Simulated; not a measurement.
# Calculations on GaNH$_{6}$

## 1. Relaxation

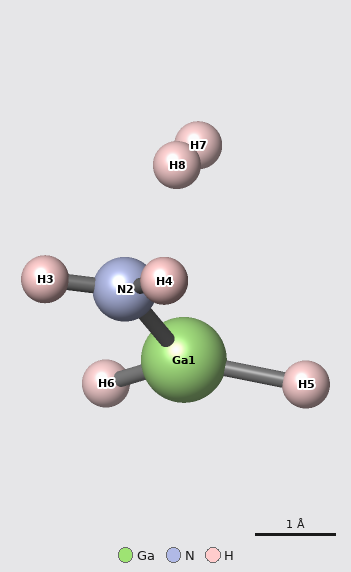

Starting structure of GaNH$_{6}$. The picture is a ball-and-stick view, seen from a free direction.

The run was meant to prepare an end point of a later path (reaction) calculation, from a guessed geometry; whether the relaxed structure still is that end point isn't judged here.

Computed with an electronic-structure code, RKS PBE0-D4/def2-SVP.

The input:
```yaml
crystal:
  periodic: [false, false, false]
  atoms:
    - { symbol: Ga, position_ang: [0.026611, -0.202924, 0.180997] }
    - { symbol: "N", position_ang: [0.026106, -0.139037, 2.063419] }
    - { symbol: H, position_ang: [-0.796478, -0.343598, 2.617822] }
    - { symbol: H, position_ang: [0.870896, -0.218961, 2.616598] }
    - { symbol: H, position_ang: [1.42255, -0.087235, -0.506901] }
    - { symbol: H, position_ang: [-1.370503, -0.317935, -0.504924] }
    - { symbol: H, position_ang: [-0.341485, 2.481535, 0.764483] }
    - { symbol: H, position_ang: [-0.254997, 1.966655, 1.263806] }
basis:
  gaussian: { orbitals: def2-SVP }
hamiltonian:
  xc: pbe0
  dispersion: d4
relax:
  f_tol: 0.03
  max_steps: 50
```

Launched with:
```bash
dft run input.yaml --threads 1 --pin off --max-ram 2048MiB --backend cpu --events-out ev --progress --plain --runs-dir out
```

Predict the outcome.

H7 moves most after the best rigid fit: 1.37 Å. By element the largest moves are H 1.37 Å, Ga 0.58 Å, N 0.37 Å. Among the contacts that change: Ga1–N2 1.884 → 1.815 Å, H7–H8 0.722 → 0.764 Å. After 17 accepted moves (19 points after the start) the energy has fallen by 4.63 kcal/mol. Largest force component: 1.4 eV/Å at the start, 0.019 eV/Å at the end. The line search rejected the trial steps at points 3, 17 of the run, counted from 0. The forces were under the threshold at step 12 (counted from 0), but the run went on from there.

History of the run:

```
step  E − E(0), kcal/mol  largest force component, eV/Å      note
   0                0.00                         1.4254          
   1               -3.21                         0.6756          
   2               -3.93                         0.2013          
   3               -3.90                         0.1968  rejected
   4               -4.00                         0.0707          
   5               -4.07                         0.0367          
   6               -4.08                         0.0389          
   7               -4.11                         0.0389          
   8               -4.15                         0.2366          
   9               -4.21                         0.1492          
  10               -4.26                         0.2129          
  11               -4.38                         0.3520          
  12               -4.50                         0.0250          
  13               -4.56                         0.0542          
  14               -4.57                         0.2450          
  15               -4.61                         0.0704          
  16               -4.62                         0.0281          
  17               -4.61                         0.1233  rejected
  18               -4.62                         0.0218          
  19               -4.63                         0.0190
```

Final geometry:

```xyz
8

Ga    0.0881   -0.7531    0.0055
N     0.0060   -0.0889    1.6924
H    -0.8478   -0.0176    2.2335
H     0.8145    0.1711    2.2451
H     1.5069   -0.8491   -0.6430
H    -1.2699   -1.1627   -0.6510
H    -0.4036    3.2937    1.8664
H    -0.3114    2.5452    1.7464
```

The end point in the same view:

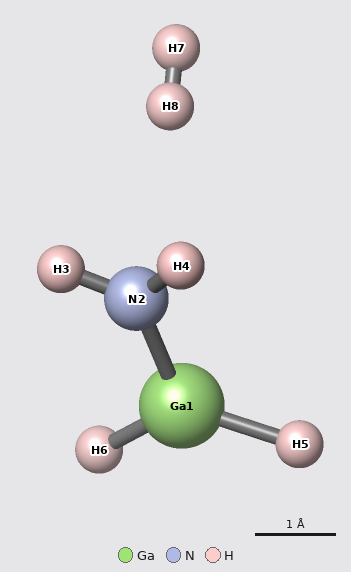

Limits of the set-up: the start holds two separate molecules, 2.3 Å apart at their closest, whose relative position is a soft coordinate.

## 2. Relaxation

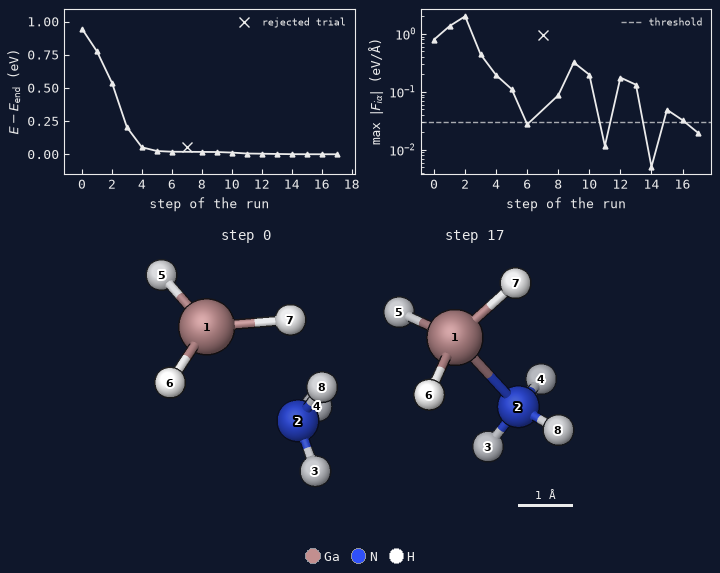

First and last geometry of a relaxation of GaNH$_{6}$, with the history of the run. The picture is a ball-and-stick view, seen from a free direction.

The run was meant to prepare an end point of a later path (reaction) calculation, from a guessed geometry; whether the relaxed structure still is that end point isn't judged here.

The calculation used RKS PBE0-D4/def2-SVP.

Input file:
```yaml
crystal:
  periodic: [false, false, false]
  atoms:
    - { symbol: Ga, position_ang: [-0.038888, 0.440985, -0.573132] }
    - { symbol: "N", position_ang: [-0.027045, 0.112834, 2.520872] }
    - { symbol: H, position_ang: [-0.846107, -0.052311, 3.101599] }
    - { symbol: H, position_ang: [0.782443, 0.175945, 3.134026] }
    - { symbol: H, position_ang: [1.35997, -0.042463, -1.090637] }
    - { symbol: H, position_ang: [-1.367842, -0.265657, -1.018086] }
    - { symbol: H, position_ang: [-0.132303, 1.720801, 0.336768] }
    - { symbol: H, position_ang: [-0.147529, 1.048366, 2.08389] }
basis:
  gaussian: { orbitals: def2-SVP }
hamiltonian:
  xc: pbe0
  dispersion: d4
relax:
  f_tol: 0.03
  max_steps: 50
```

Command:
```bash
dft run input.yaml --threads 1 --pin off --max-ram 2048MiB --backend cpu --events-out ev --progress --plain --runs-dir out
```

**Did the run converge, and what did it change?**

It converged. Over 16 accepted moves (17 points after the start) the energy falls by 0.945 eV. Largest force component: 0.8 eV/Å at the start, 0.02 eV/Å at the end. The line search rejected the trial step at point 7 of the run, counted from 0. The forces were under the threshold at step 6 (counted from 0), but the run went on from there. The largest move after the best rigid fit is that of H3, 1.16 Å. Largest moves by element: H 1.16 Å, Ga 0.52 Å, N 0.48 Å. Some distances before and after: Ga1–N2 3.111 → 2.151 Å, N2–H8 1.040 → 1.020 Å, Ga1–H5 1.568 → 1.583 Å. New bonds form, among them: Ga1–N2 (3.11 → 2.15 Å). Among the angles between lasting bonds that change: H5–Ga1–H6 121.5° → 117.7°. The run took 56 s on 1 thread of Intel(R) Xeon(R) Platinum 8259CL CPU @ 2.50GHz (Skylake/Cascade Lake), on a shared host, peak memory 0.18 GiB.

```csv
step,"E − E(0), eV","largest force component, eV/Å",note
0,0.0000,0.7971,
1,-0.1702,1.3636,
2,-0.4068,2.0119,
3,-0.7424,0.4414,
4,-0.8928,0.1939,
5,-0.9209,0.1114,
6,-0.9262,0.0275,
7,-0.8891,0.9621,rejected
8,-0.9276,0.0873,
9,-0.9284,0.3213,
10,-0.9326,0.1976,
11,-0.9396,0.0116,
12,-0.9411,0.1764,
13,-0.9431,0.1328,
14,-0.9446,0.0051,
15,-0.9452,0.0491,
16,-0.9452,0.0325,
17,-0.9453,0.0196,
```

## 3. Path

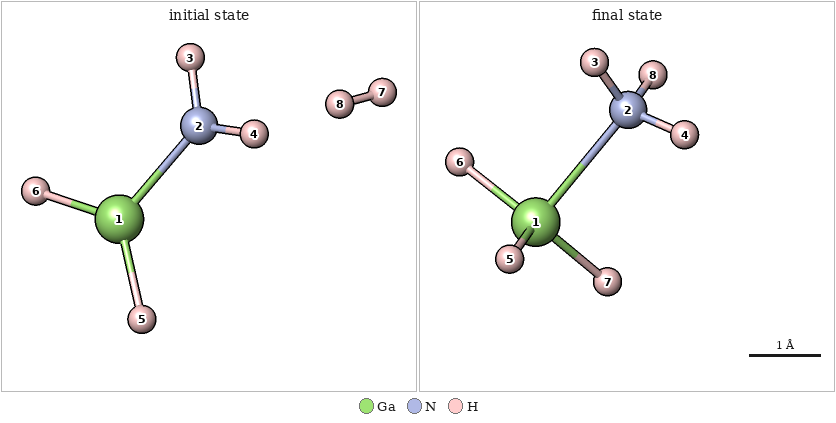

The two relaxed end points of a path for GaNH6, made up at the start of GaNH$_{4}$ and H$_{2}$. Style: ball-and-stick. Shown from a free direction.

These are results of RKS PBE0-D4/def2-SVP, not measurements.

Set-up: 9 movable images; climbing image; force threshold 0.03 eV/Å; iteration limit 38.

Start:
```xyz
8

Ga    0.0931   -0.7993    0.0585
N     0.0044   -0.0600    1.7136
H    -0.8514    0.0343    2.2480
H     0.8107    0.2256    2.2568
H     1.5142   -0.9224   -0.5801
H    -1.2621   -1.2398   -0.5835
H    -0.4098    3.3265    1.7340
H    -0.3164    2.5735    1.6481
```

End:
```xyz
8

Ga    0.0598    0.3981   -0.0585
N    -0.1540    0.3883    2.0817
H    -0.3273   -0.5544    2.4308
H     0.6886    0.7380    2.5383
H     1.2907   -0.5914   -0.1715
H    -1.3715   -0.1609   -0.4400
H     0.3300    1.9448   -0.2624
H    -0.9336    0.9761    2.3769
```

Predict the minimum-energy path and its barrier.

The highest point, image 6, lies 0.82 eV above the start and 1.64 eV above the end; the end is at −0.83 eV relative to the start. Breaking: H7–H8 (0.76 → 0.98 at the top → 3.08 Å). Forming: Ga1–H7 (4.48 → 1.88 at the top → 1.58 Å), N2–H8 (2.65 → 1.45 at the top → 1.02 Å). The band is converged. At the top, the vibrational analysis gives one imaginary mode (1209i cm⁻¹), as a transition state must have.

Energies of the converged images:

| image | path (Å) | E (eV) |
| --- | --- | --- |
| 0 | 0.00 | 0.000 |
| 1 | 0.62 | 0.004 |
| 2 | 1.24 | 0.014 |
| 3 | 1.86 | 0.024 |
| 4 | 2.48 | 0.046 |
| 5 | 3.11 | 0.252 |
| 6 | 3.73 | 0.818 |
| 7 | 4.45 | -0.487 |
| 8 | 5.18 | -0.800 |
| 9 | 5.91 | -0.816 |
| 10 | 6.63 | -0.827 |

The geometry at the top of the path:

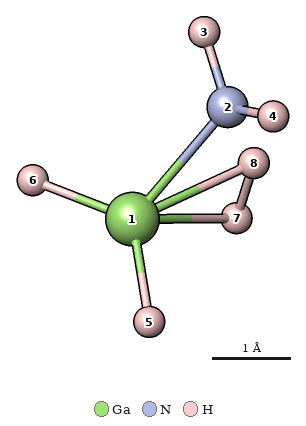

Limits of the set-up: the start holds two separate molecules, 2.7 Å apart at their closest, whose relative position is a soft coordinate.
